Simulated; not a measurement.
# C4MoN4O4 (Mo(NCO)4): what the fields show

```xyz
13

Mo   -0.0011    0.0005   -0.0008
N     0.8307   -1.4687    0.8965
C     1.3592   -2.4007    1.4860
O     1.8672   -3.2974    2.0649
N     1.1028    1.4767    0.5070
C     1.8234    2.4126    0.8236
O     2.5276    3.3132    1.1242
N    -0.0987    0.1840   -1.9016
C    -0.1696    0.3177   -3.1151
O    -0.2433    0.4560   -4.2868
N    -1.8375   -0.1905    0.4965
C    -3.0124   -0.3298    0.8059
O    -4.1483   -0.4734    1.0997
```

Geometry: PBE-D4/def2-SVP; core potentials replace the inner electrons of Mo.

The calculation used an electronic-structure code, RKS PBE0-D4/def2-TZVP.

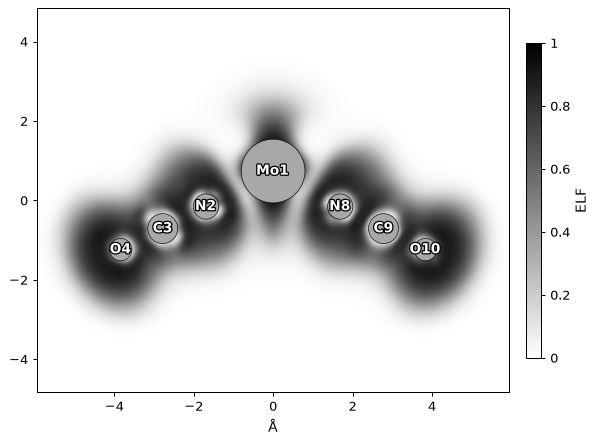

Figure 1. Electron localisation function on the plane of atoms N2, Mo1 and N8. Grey discs cover the atomic cores.

What do the fields say about this system?

Atoms in the plane: Mo, N, C and O.
C–O (1.18 Å): the ELF peaks at about 0.85 between the atoms: a multiple bond.
C–N (1.22 Å): the ELF peaks at about 0.85 between the atoms (a short, multiple covalent bond).
Mo–N (1.91 Å): the ELF peaks at about 0.85 in the valence shell of N, 0.6 Å from its nucleus, and is about 0.25 at the midpoint.
The ELF also peaks beside O4 and O10, away from the bonds: lone-pair regions.

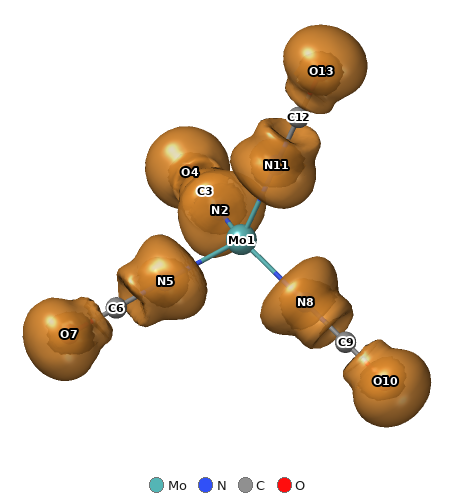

Figure 2. Isosurface of the electron localisation function at 0.75 (orange), seen at a tilt. Core shells and regions of very low density are left out.

Identify the bonds, lone pairs and shells in this picture.

At this value the surface marks out four regions on N in which the atom's valence shell and bonds are merged and four regions on O in which the atom's valence shell and bonds are merged.

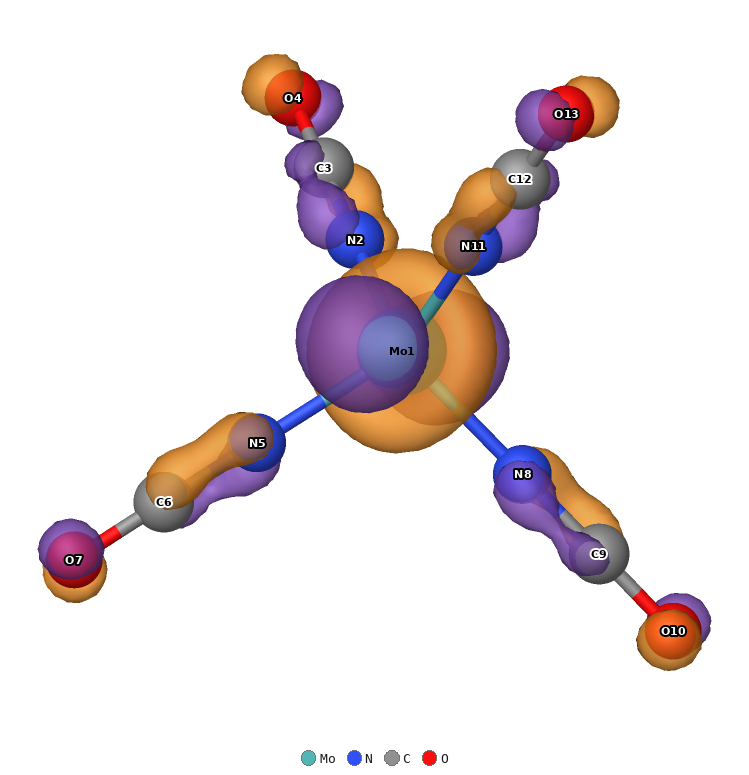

Figure 3. The HOMO at ±0.15 Å⁻³ᐟ² (orange and purple are the two phases), seen at a tilt.

What is the character of this orbital?

It lies mainly on Mo1 (about 55 %). Its energy is −6.04 eV.

Run time: the PBE0-D4/def2-TZVP single point behind this (13 atoms in its input) took 37 s of wall time on 4 threads of Intel Xeon Platinum 8259CL. The command was `dft run in.yaml --threads 4 --pin off --events-out ev --progress --plain --max-ram 6963MiB`. The host was shared with other jobs. The program was a development build.
